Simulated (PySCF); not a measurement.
# ADC(2)/def2-SVP (core potential, root kind ip) run of CH6Sn (SnMeH3)

Wanted: ionisation energies of CH6Sn (SnMeH3). Input form: a Python script.

The calculation is run with PySCF 2.14.0.

## 1. The structure to begin with

The species is CH6Sn (8 atoms), meant as a singlet with charge 0. SMILES: `[H][Sn]([H])([H])[CH3]`. The shape comes from GFN2-xTB, which is rough for such elements, and wasn't checked as a minimum.

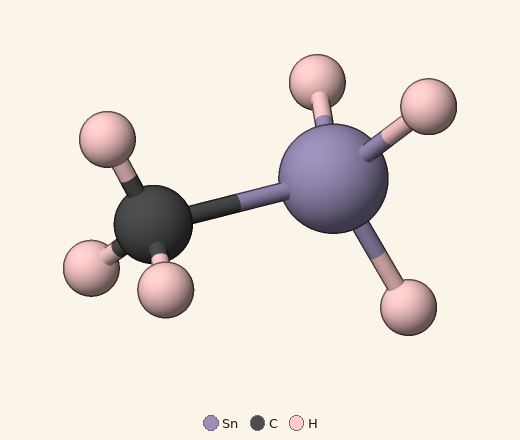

Viewed from a chosen angle; tin purple, carbon dark grey, hydrogen pink.

## 2. Ionisation energies at ADC(2)/def2-SVP (core potential, root kind ip)

calc.py

```python
from pyscf import gto, scf, adc

molecule = gto.M(
    atom='''
Sn
C 1 2.145654
H 2 1.083966 1 110.53985
H 2 1.083914 3 108.36441 1 121.18121
H 2 1.083653 4 108.45861 3 -117.55825
H 1 1.658016 2 111.74733 5 -62.04683
H 1 1.658176 6 107.18644 2 122.61045
H 1 1.658001 6 107.18795 7 114.73012
''',
    ecp={'Sn': 'def2-svp'},
    spin=0,
    max_memory=1860,
    basis='def2-svp',
    verbose=4,
)

mf = scf.RHF(molecule)
mf.diis_space = 4
mf.kernel()

myadc = adc.ADC(mf)
myadc.method = 'adc(2)'

myadc.method_type = 'ip'
e, vec, osc, x = myadc.kernel(nroots=3)

roots = e * 27.211386
print('root  energy (eV)  strength')
for i, (w, f) in enumerate(zip(roots, osc), 1):
    print('%3d %10.4f %10.5f' % (i, w, f))
```

Launch:

```console
OMP_NUM_THREADS=1 python calc.py
```

Output:

```text
PySCF version 2.14.0

[INPUT] num. atoms = 8
[INPUT] num. electrons = 34
[INPUT] charge = 0
[INPUT] spin (= nelec alpha-beta = 2S) = 0
[INPUT] symmetry False subgroup None
[INPUT] Mole.unit = angstrom
[INPUT] Symbol           X                Y                Z      unit          X                Y                Z       unit  Magmom
[INPUT]  1 Sn     0.000000000000   0.000000000000   0.000000000000 AA    0.000000000000   0.000000000000   0.000000000000 Bohr   0.0
[INPUT]  2 C      2.145654000000   0.000000000000   0.000000000000 AA    4.054698418078   0.000000000000   0.000000000000 Bohr   0.0
[INPUT]  3 H      2.525972971898   0.000000000000   1.015056534766 AA    4.773397114941   0.000000000000   1.918178851657 Bohr   0.0
[INPUT]  4 H      2.524589770659   0.880098466220  -0.506659580851 AA    4.770783243423   1.663145063806  -0.957447846195 Bohr   0.0
[INPUT]  5 H      2.524772185779  -0.878583919807  -0.508589737881 AA    4.771127958042  -1.660282985882  -0.961095314358 Bohr   0.0
[INPUT]  6 H     -0.614318396076   0.056761547251  -1.538963317059 AA   -1.160893521865   0.107263778711  -2.908219184993 Bohr   0.0
[INPUT]  7 H     -0.611429245801   1.305064003629   0.820066991646 AA   -1.155433819112   2.466213541888   1.549702018007 Bohr   0.0
[INPUT]  8 H     -0.612401918011  -1.361061544989   0.722109879153 AA   -1.157271903198  -2.572033558706   1.364589903442 Bohr   0.0

nuclear repulsion = 81.073787833966
number of shells = 34
number of NR pGTOs = 127
number of NR cGTOs = 70
basis = def2-svp
ecp = {'Sn': 'def2-svp'}

******** <class 'pyscf.scf.hf.RHF'> ********
method = RHF
initial guess = minao
damping factor = 0
level_shift factor = 0
DIIS = <class 'pyscf.scf.diis.CDIIS'>
diis_start_cycle = 1
diis_space = 4
diis_damp = 0
SCF conv_tol = 1e-09
SCF conv_tol_grad = None
SCF max_cycles = 50
direct_scf = True
direct_scf_tol = 1e-13
Set gradient conv threshold to 3.16228e-05
Initial guess from minao.
init E= -231.049237111266
  HOMO = -0.792342024972345  LUMO = -0.395720206968869  gap/eV = 10.79263
cycle= 1 E= -253.939306343619  delta_E= -22.9  |g|=  1.7  |ddm|= 6.29
  HOMO = -0.262842138317093  LUMO = 0.154384876394195  gap/eV = 11.35333
cycle= 2 E= -254.553726324922  delta_E= -0.614  |g|= 0.739  |ddm|= 3.37
  HOMO = -0.388376434983961  LUMO = 0.134380786318761  gap/eV = 14.22495
cycle= 3 E= -254.639627150287  delta_E= -0.0859  |g|= 0.0495  |ddm|= 0.648
  HOMO = -0.414224845368514  LUMO = 0.12849507950704  gap/eV = 14.76816
cycle= 4 E= -254.640983962943  delta_E= -0.00136  |g|= 0.017  |ddm|= 0.0848
  HOMO = -0.412632892260701  LUMO = 0.129578293143885  gap/eV = 14.75432
cycle= 5 E= -254.64116480816  delta_E= -0.000181  |g|= 0.00593  |ddm|= 0.0367
  HOMO = -0.415102739925095  LUMO = 0.129052776007562  gap/eV = 14.80723
cycle= 6 E= -254.64118661762  delta_E= -2.18e-05  |g|= 0.00167  |ddm|= 0.0122
  HOMO = -0.415063938335271  LUMO = 0.129065491080615  gap/eV = 14.80652
cycle= 7 E= -254.641188867025  delta_E= -2.25e-06  |g|= 0.000281  |ddm|= 0.00492
  HOMO = -0.415061752630431  LUMO = 0.129070564100248  gap/eV = 14.80659
cycle= 8 E= -254.641188931834  delta_E= -6.48e-08  |g|= 5.45e-05  |ddm|= 0.000857
  HOMO = -0.415073049225786  LUMO = 0.129062674005761  gap/eV = 14.80669
cycle= 9 E= -254.641188933349  delta_E= -1.51e-09  |g|= 1.74e-05  |ddm|= 0.000112
  HOMO = -0.415067997498808  LUMO = 0.12906378778896  gap/eV = 14.80658
cycle= 10 E= -254.641188933501  delta_E= -1.52e-10  |g|= 4.91e-06  |ddm|= 4.63e-05
  HOMO = -0.415069135915347  LUMO = 0.129063309256681  gap/eV = 14.80660
Extra cycle  E= -254.641188933516  delta_E= -1.51e-11  |g|= 1.92e-06  |ddm|= 1.27e-05
converged SCF energy = -254.641188933516

******** <class 'pyscf.adc.radc.RADC'> ********
******** ADC Orbital Information ********
Number of Frozen Occupied Orbitals: 0
Number of Frozen Virtual Orbitals: 0
Number of Active Occupied Orbitals: 17
Number of Active Virtual Orbitals: 53
*****************************************
Reference correlation energy (doubles): -0.29681445
MP2 correlation energy of reference state (a.u.) = -0.29681445

******** <class 'pyscf.adc.radc_ip.RADCIP'> ********
max_space = 12
max_cycle = 50
conv_tol = 1e-08

*************************************************************
        ADC calculation summary (doublet states only)
*************************************************************
adc(2) root 0  |  Energy (Eh) =   0.3816330240  |  Energy (eV) =  10.38476353  |  Spec. factor = 1.82043100  |  conv = True
adc(2) root 1  |  Energy (Eh) =   0.4136474815  |  Energy (eV) =  11.25592130  |  Spec. factor = 1.86738172  |  conv = True
adc(2) root 2  |  Energy (Eh) =   0.4137790167  |  Energy (eV) =  11.25950055  |  Spec. factor = 1.86734711  |  conv = True
root  energy (eV)  strength
  1    10.3848    1.82043
  2    11.2559    1.86738
  3    11.2595    1.86735
```

It took 2.3 s on 1 thread of Arm Neoverse V1, shared host; peak memory 0.23 GiB.

## 3. What came out

At ADC(2)/def2-SVP (core potential, root kind ip):

| quantity | value |
| --- | --- |
| dipole moment (Hartree–Fock density) | 0.79 D |
| HOMO energy (Hartree–Fock orbitals) | -11.29 eV |
| LUMO energy (Hartree–Fock orbitals) | 3.51 eV |
| HOMO–LUMO gap (Hartree–Fock orbitals) | 14.81 eV |
| correlation energy | -296.8 mEh |
| first ionisation energy | 10.38 eV |

Mulliken charges of the mean-field density run from -0.38 on C2 to +0.72 on Sn1; they depend strongly on the basis.
